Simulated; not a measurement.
# Run report: BHClF, molecular dynamics (part 1 of 2)

System: BHClF.
Method: RKS PBE0-D4/STO-3G.

It belongs to a series of runs on one base structure; here: dynamics from the last frame of an earlier run. Figures and captions count atoms from 1; the log counts them from 0 in places.

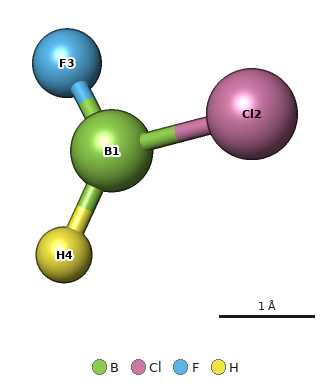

*The starting structure (ball-and-stick view, seen at a tilt; atoms are numbered from 1 in the order of the input).*

### Input file
```yaml
crystal:
  periodic: [false, false, false]
  atoms:
    - { symbol: B, position_ang: [0.18296, 0.17033, -0.00938] }
    - { symbol: Cl, position_ang: [0.139809, -0.189018, 1.737052] }
    - { symbol: F, position_ang: [1.14885, -0.330299, -0.677857] }
    - { symbol: H, position_ang: [-0.685597, 0.799587, -0.558071] }
basis:
  gaussian: { orbitals: STO-3G }
hamiltonian:
  xc: pbe0
  dispersion: d4
md:
  timestep: 0.25
  n_steps: 100
  ensemble: nvt_nose_hoover
  temperature: 1000.0
  initial_velocities: maxwell_boltzmann
  seed: 248089
```

Run as:
```bash
dft run input.yaml --threads 1 --pin off --max-ram 2048MiB --backend cpu --events-out ev --progress --plain --runs-dir out
```

### Log
```
Engine: dft, aarch64-unknown-linux-gnu
Functional definition: PBE0
  parameter a = 0.25
  parameter kappa = 0.804
  parameter beta = 0.06672455060314922
  exchange = (1 - a)*pbe_x(kappa = kappa, mu = beta*pi^2/3) + a*exact_x
  correlation = pbe_c(beta = beta)
273 factors; integrals over basis functions are off by at most 1.4e-5 eV
mean field evaluation 1: about -15742.6067 eV, gradient 1.6e1 eV
mean field evaluation 2: about -15742.8647 eV, gradient 1.6e1 eV
mean field evaluation 4: about -15743.6964 eV, gradient 6.6e-1 eV
mean field evaluation 8: about -15743.6858 eV, gradient 1.1e-3 eV
mean field -15743.68576840 eV, -578.5697805351 hartree, gradient 2.6e-5 eV, S^2 0.000000; 0 other end points of the search recorded, 0 dependent functions left out
the calculation of the forces begins
reference -15743.68577840 eV, -578.5697809027 hartree; 16, 16 occupied and 4, 4 virtual orbitals, 273 factors
md step     0: t =     0.00 fs  T =  1000.0 K  F+E_penalty+E_count = -15743.72693039 eV  E_kin = 0.258520 eV  conserved = -15743.46841039 eV  (19 SCF iters)
these checks for a lower state are left out or cut short: starts, cluster_reference, orbital_swaps, neighbouring_geometries, increment
273 factors; integrals over basis functions are off by at most 1.4e-5 eV
mean field evaluation 16: about -15743.6922 eV, gradient 4.0e-5 eV
mean field -15743.69220790 eV, -578.5700171825 hartree, gradient 1.2e-5 eV, S^2 0.000000; 0 other end points of the search recorded, 0 dependent functions left out
the calculation of the forces begins
reference -15743.69221790 eV, -578.5700175498 hartree; 16, 16 occupied and 4, 4 virtual orbitals, 273 factors
md step     1: t =     0.25 fs  T =  1024.8 K  F+E_penalty+E_count = -15743.73335363 eV  E_kin = 0.264921 eV  conserved = -15743.46843278 eV  (24 SCF iters)
[... from here on the SCF iterations and repeated set-up lines of each step are left out, up to the last step ...]
md step     2: t =     0.50 fs  T =  1044.5 K  F+E_penalty+E_count = -15743.73848517 eV  E_kin = 0.270032 eV  conserved = -15743.46845292 eV  (24 SCF iters)
md step     3: t =     0.75 fs  T =  1058.1 K  F+E_penalty+E_count = -15743.74200758 eV  E_kin = 0.273538 eV  conserved = -15743.46846943 eV  (24 SCF iters)
md step     4: t =     1.00 fs  T =  1064.4 K  F+E_penalty+E_count = -15743.74366188 eV  E_kin = 0.275180 eV  conserved = -15743.46848099 eV  (24 SCF iters)
md step     5: t =     1.25 fs  T =  1062.9 K  F+E_penalty+E_count = -15743.74326850 eV  E_kin = 0.274781 eV  conserved = -15743.46848650 eV  (24 SCF iters)
md step     6: t =     1.50 fs  T =  1053.1 K  F+E_penalty+E_count = -15743.74074451 eV  E_kin = 0.272257 eV  conserved = -15743.46848520 eV  (24 SCF iters)
md step     7: t =     1.75 fs  T =  1035.3 K  F+E_penalty+E_count = -15743.73611490 eV  E_kin = 0.267635 eV  conserved = -15743.46847686 eV  (24 SCF iters)
md step     8: t =     2.00 fs  T =  1009.8 K  F+E_penalty+E_count = -15743.72951638 eV  E_kin = 0.261050 eV  conserved = -15743.46846209 eV  (24 SCF iters)
md step     9: t =     2.25 fs  T =   977.7 K  F+E_penalty+E_count = -15743.72119029 eV  E_kin = 0.252743 eV  conserved = -15743.46844135 eV  (24 SCF iters)
md step    10: t =     2.50 fs  T =   940.1 K  F+E_penalty+E_count = -15743.71146812 eV  E_kin = 0.243045 eV  conserved = -15743.46841656 eV  (24 SCF iters)
md step    11: t =     2.75 fs  T =   898.8 K  F+E_penalty+E_count = -15743.70074468 eV  E_kin = 0.232348 eV  conserved = -15743.46838979 eV  (24 SCF iters)
md step    12: t =     3.00 fs  T =   855.2 K  F+E_penalty+E_count = -15743.68944507 eV  E_kin = 0.221074 eV  conserved = -15743.46836348 eV  (18 SCF iters)
md step    13: t =     3.25 fs  T =   810.9 K  F+E_penalty+E_count = -15743.67798677 eV  E_kin = 0.209639 eV  conserved = -15743.46834004 eV  (18 SCF iters)
md step    14: t =     3.50 fs  T =   767.5 K  F+E_penalty+E_count = -15743.66674196 eV  E_kin = 0.198413 eV  conserved = -15743.46832158 eV  (18 SCF iters)
md step    15: t =     3.75 fs  T =   726.0 K  F+E_penalty+E_count = -15743.65600464 eV  E_kin = 0.187689 eV  conserved = -15743.46830961 eV  (18 SCF iters)
md step    16: t =     4.00 fs  T =   687.2 K  F+E_penalty+E_count = -15743.64596720 eV  E_kin = 0.177657 eV  conserved = -15743.46830482 eV  (18 SCF iters)
md step    17: t =     4.25 fs  T =   651.4 K  F+E_penalty+E_count = -15743.63670959 eV  E_kin = 0.168400 eV  conserved = -15743.46830697 eV  (20 SCF iters)
md step    18: t =     4.50 fs  T =   618.5 K  F+E_penalty+E_count = -15743.62820260 eV  E_kin = 0.159888 eV  conserved = -15743.46831500 eV  (18 SCF iters)
md step    19: t =     4.75 fs  T =   588.0 K  F+E_penalty+E_count = -15743.62032430 eV  E_kin = 0.152000 eV  conserved = -15743.46832715 eV  (18 SCF iters)
md step    20: t =     5.00 fs  T =   559.2 K  F+E_penalty+E_count = -15743.61288710 eV  E_kin = 0.144553 eV  conserved = -15743.46834127 eV  (18 SCF iters)
md step    21: t =     5.25 fs  T =   531.2 K  F+E_penalty+E_count = -15743.60567110 eV  E_kin = 0.137328 eV  conserved = -15743.46835512 eV  (18 SCF iters)
md step    22: t =     5.50 fs  T =   503.3 K  F+E_penalty+E_count = -15743.59845901 eV  E_kin = 0.130109 eV  conserved = -15743.46836666 eV  (18 SCF iters)
md step    23: t =     5.75 fs  T =   474.7 K  F+E_penalty+E_count = -15743.59106780 eV  E_kin = 0.122716 eV  conserved = -15743.46837401 eV  (18 SCF iters)
md step    24: t =     6.00 fs  T =   444.9 K  F+E_penalty+E_count = -15743.58337522 eV  E_kin = 0.115027 eV  conserved = -15743.46837671 eV  (18 SCF iters)
md step    25: t =     6.25 fs  T =   413.9 K  F+E_penalty+E_count = -15743.57533473 eV  E_kin = 0.106995 eV  conserved = -15743.46837406 eV  (18 SCF iters)
md step    26: t =     6.50 fs  T =   381.6 K  F+E_penalty+E_count = -15743.56698367 eV  E_kin = 0.098659 eV  conserved = -15743.46836624 eV  (18 SCF iters)
md step    27: t =     6.75 fs  T =   348.7 K  F+E_penalty+E_count = -15743.55844093 eV  E_kin = 0.090135 eV  conserved = -15743.46835390 eV  (18 SCF iters)
md step    28: t =     7.00 fs  T =   315.7 K  F+E_penalty+E_count = -15743.54989724 eV  E_kin = 0.081614 eV  conserved = -15743.46833805 eV  (18 SCF iters)
md step    29: t =     7.25 fs  T =   283.7 K  F+E_penalty+E_count = -15743.54159967 eV  E_kin = 0.073342 eV  conserved = -15743.46831991 eV  (18 SCF iters)
md step    30: t =     7.50 fs  T =   253.8 K  F+E_penalty+E_count = -15743.53383259 eV  E_kin = 0.065601 eV  conserved = -15743.46830081 eV  (18 SCF iters)
md step    31: t =     7.75 fs  T =   227.0 K  F+E_penalty+E_count = -15743.52689696 eV  E_kin = 0.058691 eV  conserved = -15743.46828203 eV  (18 SCF iters)
md step    32: t =     8.00 fs  T =   204.7 K  F+E_penalty+E_count = -15743.52108974 eV  E_kin = 0.052907 eV  conserved = -15743.46826477 eV  (18 SCF iters)
md step    33: t =     8.25 fs  T =   187.7 K  F+E_penalty+E_count = -15743.51668474 eV  E_kin = 0.048523 eV  conserved = -15743.46825008 eV  (18 SCF iters)
md step    34: t =     8.50 fs  T =   177.1 K  F+E_penalty+E_count = -15743.51391577 eV  E_kin = 0.045772 eV  conserved = -15743.46823879 eV  (18 SCF iters)
md step    35: t =     8.75 fs  T =   173.4 K  F+E_penalty+E_count = -15743.51296283 eV  E_kin = 0.044833 eV  conserved = -15743.46823156 eV  (18 SCF iters)
md step    36: t =     9.00 fs  T =   177.2 K  F+E_penalty+E_count = -15743.51394158 eV  E_kin = 0.045822 eV  conserved = -15743.46822881 eV  (18 SCF iters)
md step    37: t =     9.25 fs  T =   188.7 K  F+E_penalty+E_count = -15743.51689624 eV  E_kin = 0.048783 eV  conserved = -15743.46823075 eV  (18 SCF iters)
md step    38: t =     9.50 fs  T =   207.7 K  F+E_penalty+E_count = -15743.52179602 eV  E_kin = 0.053685 eV  conserved = -15743.46823738 eV  (18 SCF iters)
md step    39: t =     9.75 fs  T =   233.7 K  F+E_penalty+E_count = -15743.52853509 eV  E_kin = 0.060424 eV  conserved = -15743.46824850 eV  (18 SCF iters)
md step    40: t =    10.00 fs  T =   266.2 K  F+E_penalty+E_count = -15743.53693593 eV  E_kin = 0.068822 eV  conserved = -15743.46826369 eV  (20 SCF iters)
md step    41: t =    10.25 fs  T =   304.2 K  F+E_penalty+E_count = -15743.54675619 eV  E_kin = 0.078639 eV  conserved = -15743.46828232 eV  (19 SCF iters)
md step    42: t =    10.50 fs  T =   346.5 K  F+E_penalty+E_count = -15743.55769903 eV  E_kin = 0.089579 eV  conserved = -15743.46830366 eV  (19 SCF iters)
md step    43: t =    10.75 fs  T =   391.9 K  F+E_penalty+E_count = -15743.56942614 eV  E_kin = 0.101305 eV  conserved = -15743.46832640 eV  (19 SCF iters)
md step    44: t =    11.00 fs  T =   438.9 K  F+E_penalty+E_count = -15743.58157527 eV  E_kin = 0.113455 eV  conserved = -15743.46834964 eV  (19 SCF iters)
md step    45: t =    11.25 fs  T =   486.1 K  F+E_penalty+E_count = -15743.59377842 eV  E_kin = 0.125665 eV  conserved = -15743.46837196 eV  (18 SCF iters)
md step    46: t =    11.50 fs  T =   532.2 K  F+E_penalty+E_count = -15743.60568337 eV  E_kin = 0.137582 eV  conserved = -15743.46839200 eV  (18 SCF iters)
md step    47: t =    11.75 fs  T =   575.9 K  F+E_penalty+E_count = -15743.61697549 eV  E_kin = 0.148894 eV  conserved = -15743.46840839 eV  (18 SCF iters)
md step    48: t =    12.00 fs  T =   616.4 K  F+E_penalty+E_count = -15743.62739892 eV  E_kin = 0.159345 eV  conserved = -15743.46841993 eV  (18 SCF iters)
md step    49: t =    12.25 fs  T =   652.8 K  F+E_penalty+E_count = -15743.63677530 eV  E_kin = 0.168759 eV  conserved = -15743.46842569 eV  (18 SCF iters)
md step    50: t =    12.50 fs  T =   684.9 K  F+E_penalty+E_count = -15743.64501781 eV  E_kin = 0.177048 eV  conserved = -15743.46842518 eV  (18 SCF iters)
md step    51: t =    12.75 fs  T =   712.6 K  F+E_penalty+E_count = -15743.65213880 eV  E_kin = 0.184224 eV  conserved = -15743.46841870 eV  (18 SCF iters)
md step    52: t =    13.00 fs  T =   736.5 K  F+E_penalty+E_count = -15743.65824716 eV  E_kin = 0.190396 eV  conserved = -15743.46840641 eV  (18 SCF iters)
md step    53: t =    13.25 fs  T =   757.2 K  F+E_penalty+E_count = -15743.66353864 eV  E_kin = 0.195758 eV  conserved = -15743.46838991 eV  (18 SCF iters)
md step    54: t =    13.50 fs  T =   775.8 K  F+E_penalty+E_count = -15743.66827335 eV  E_kin = 0.200567 eV  conserved = -15743.46837111 eV  (18 SCF iters)
md step    55: t =    13.75 fs  T =   793.4 K  F+E_penalty+E_count = -15743.67274586 eV  E_kin = 0.205116 eV  conserved = -15743.46835232 eV  (18 SCF iters)
md step    56: t =    14.00 fs  T =   811.1 K  F+E_penalty+E_count = -15743.67724903 eV  E_kin = 0.209695 eV  conserved = -15743.46833599 eV  (18 SCF iters)
md step    57: t =    14.25 fs  T =   829.9 K  F+E_penalty+E_count = -15743.68203616 eV  E_kin = 0.214555 eV  conserved = -15743.46832435 eV  (19 SCF iters)
md step    58: t =    14.50 fs  T =   850.5 K  F+E_penalty+E_count = -15743.68728630 eV  E_kin = 0.219873 eV  conserved = -15743.46831913 eV  (19 SCF iters)
md step    59: t =    14.75 fs  T =   873.2 K  F+E_penalty+E_count = -15743.69307786 eV  E_kin = 0.225728 eV  conserved = -15743.46832125 eV  (24 SCF iters)
md step    60: t =    15.00 fs  T =   897.7 K  F+E_penalty+E_count = -15743.69937448 eV  E_kin = 0.232083 eV  conserved = -15743.46833070 eV  (24 SCF iters)
md step    61: t =    15.25 fs  T =   923.7 K  F+E_penalty+E_count = -15743.70602547 eV  E_kin = 0.238787 eV  conserved = -15743.46834650 eV  (20 SCF iters)
md step    62: t =    15.50 fs  T =   950.0 K  F+E_penalty+E_count = -15743.71278093 eV  E_kin = 0.245594 eV  conserved = -15743.46836691 eV  (24 SCF iters)
md step    63: t =    15.75 fs  T =   975.5 K  F+E_penalty+E_count = -15743.71931910 eV  E_kin = 0.252184 eV  conserved = -15743.46838962 eV  (24 SCF iters)
md step    64: t =    16.00 fs  T =   998.8 K  F+E_penalty+E_count = -15743.72528206 eV  E_kin = 0.258201 eV  conserved = -15743.46841215 eV  (24 SCF iters)
md step    65: t =    16.25 fs  T =  1018.5 K  F+E_penalty+E_count = -15743.73031448 eV  E_kin = 0.263291 eV  conserved = -15743.46843215 eV  (24 SCF iters)
md step    66: t =    16.50 fs  T =  1033.3 K  F+E_penalty+E_count = -15743.73410048 eV  E_kin = 0.267140 eV  conserved = -15743.46844767 eV  (24 SCF iters)
md step    67: t =    16.75 fs  T =  1042.5 K  F+E_penalty+E_count = -15743.73639385 eV  E_kin = 0.269504 eV  conserved = -15743.46845712 eV  (24 SCF iters)
md step    68: t =    17.00 fs  T =  1045.3 K  F+E_penalty+E_count = -15743.73704018 eV  E_kin = 0.270228 eV  conserved = -15743.46846036 eV  (24 SCF iters)
md step    69: t =    17.25 fs  T =  1041.5 K  F+E_penalty+E_count = -15743.73598602 eV  E_kin = 0.269257 eV  conserved = -15743.46845717 eV  (24 SCF iters)
md step    70: t =    17.50 fs  T =  1031.4 K  F+E_penalty+E_count = -15743.73327996 eV  E_kin = 0.266639 eV  conserved = -15743.46844814 eV  (19 SCF iters)
md step    71: t =    17.75 fs  T =  1015.5 K  F+E_penalty+E_count = -15743.72906347 eV  E_kin = 0.262515 eV  conserved = -15743.46843429 eV  (19 SCF iters)
md step    72: t =    18.00 fs  T =   994.5 K  F+E_penalty+E_count = -15743.72355469 eV  E_kin = 0.257101 eV  conserved = -15743.46841665 eV  (19 SCF iters)
md step    73: t =    18.25 fs  T =   969.6 K  F+E_penalty+E_count = -15743.71702905 eV  E_kin = 0.250670 eV  conserved = -15743.46839724 eV  (19 SCF iters)
md step    74: t =    18.50 fs  T =   942.0 K  F+E_penalty+E_count = -15743.70979478 eV  E_kin = 0.243529 eV  conserved = -15743.46837721 eV  (19 SCF iters)
md step    75: t =    18.75 fs  T =   912.9 K  F+E_penalty+E_count = -15743.70217125 eV  E_kin = 0.235996 eV  conserved = -15743.46835789 eV  (19 SCF iters)
md step    76: t =    19.00 fs  T =   883.4 K  F+E_penalty+E_count = -15743.69446713 eV  E_kin = 0.228379 eV  conserved = -15743.46834036 eV  (19 SCF iters)
md step    77: t =    19.25 fs  T =   854.7 K  F+E_penalty+E_count = -15743.68696185 eV  E_kin = 0.220956 eV  conserved = -15743.46832573 eV  (19 SCF iters)
md step    78: t =    19.50 fs  T =   827.6 K  F+E_penalty+E_count = -15743.67988968 eV  E_kin = 0.213961 eV  conserved = -15743.46831463 eV  (19 SCF iters)
md step    79: t =    19.75 fs  T =   802.9 K  F+E_penalty+E_count = -15743.67342817 eV  E_kin = 0.207571 eV  conserved = -15743.46830755 eV  (19 SCF iters)
md step    80: t =    20.00 fs  T =   781.0 K  F+E_penalty+E_count = -15743.66769019 eV  E_kin = 0.201899 eV  conserved = -15743.46830472 eV  (20 SCF iters)
md step    81: t =    20.25 fs  T =   762.0 K  F+E_penalty+E_count = -15743.66271962 eV  E_kin = 0.196989 eV  conserved = -15743.46830619 eV  (19 SCF iters)
md step    82: t =    20.50 fs  T =   745.8 K  F+E_penalty+E_count = -15743.65849086 eV  E_kin = 0.192815 eV  conserved = -15743.46831176 eV  (19 SCF iters)
md step    83: t =    20.75 fs  T =   732.2 K  F+E_penalty+E_count = -15743.65491167 eV  E_kin = 0.189287 eV  conserved = -15743.46832105 eV  (19 SCF iters)
md step    84: t =    21.00 fs  T =   720.5 K  F+E_penalty+E_count = -15743.65182932 eV  E_kin = 0.186253 eV  conserved = -15743.46833352 eV  (19 SCF iters)
md step    85: t =    21.25 fs  T =   709.8 K  F+E_penalty+E_count = -15743.64903996 eV  E_kin = 0.183509 eV  conserved = -15743.46834841 eV  (19 SCF iters)
md step    86: t =    21.50 fs  T =   699.4 K  F+E_penalty+E_count = -15743.64630079 eV  E_kin = 0.180813 eV  conserved = -15743.46836481 eV  (19 SCF iters)
md step    87: t =    21.75 fs  T =   688.1 K  F+E_penalty+E_count = -15743.64334503 eV  E_kin = 0.177900 eV  conserved = -15743.46838168 eV  (19 SCF iters)
md step    88: t =    22.00 fs  T =   675.0 K  F+E_penalty+E_count = -15743.63989930 eV  E_kin = 0.174497 eV  conserved = -15743.46839781 eV  (19 SCF iters)
md step    89: t =    22.25 fs  T =   658.9 K  F+E_penalty+E_count = -15743.63570282 eV  E_kin = 0.170345 eV  conserved = -15743.46841198 eV  (19 SCF iters)
md step    90: t =    22.50 fs  T =   639.1 K  F+E_penalty+E_count = -15743.63052783 eV  E_kin = 0.165217 eV  conserved = -15743.46842299 eV  (19 SCF iters)
md step    91: t =    22.75 fs  T =   614.8 K  F+E_penalty+E_count = -15743.62419959 eV  E_kin = 0.158939 eV  conserved = -15743.46842946 eV  (19 SCF iters)
```

Timing: the PBE0-D4/STO-3G dynamics run behind this (4 atoms in its input) needed 54 s of wall time on one thread of Arm Neoverse V1, with a peak memory of 0.073 GiB. The host was shared, and the program was a development build.
